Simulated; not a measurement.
# HfSi: crystal structure

HfSi (space group Fm3̄m, No. 225), a = 5.296 Å. Cell and atoms were relaxed with PBEsol.

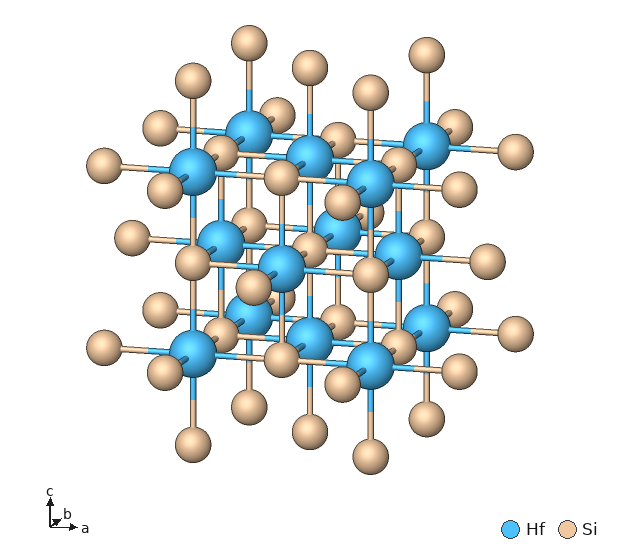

Atoms beyond the cell are drawn where they complete the neighbours of those inside.

**By how many Si atoms is Hf surrounded, and in which shape?** Six Si, at the corners of a regular octahedron, 2.65 Å away.

**And seen from Si: to which atoms is it bound?** To six Hf.

**Which formula do these two numbers give?** Each Hf has 6 bonds to Si and each Si has 6 to Hf, so there is 6/6 = 1 Si for each Hf: HfSi.

This arrangement was built for the calculation; it isn't taken from a measured crystal.

Cost of the run (cell relaxation, PBEsol, HfSi, 2 atoms, k-mesh 14×14×14, cutoff 420 eV): 7.9 s of wall time on 2 threads of Arm Neoverse V2, shared host.
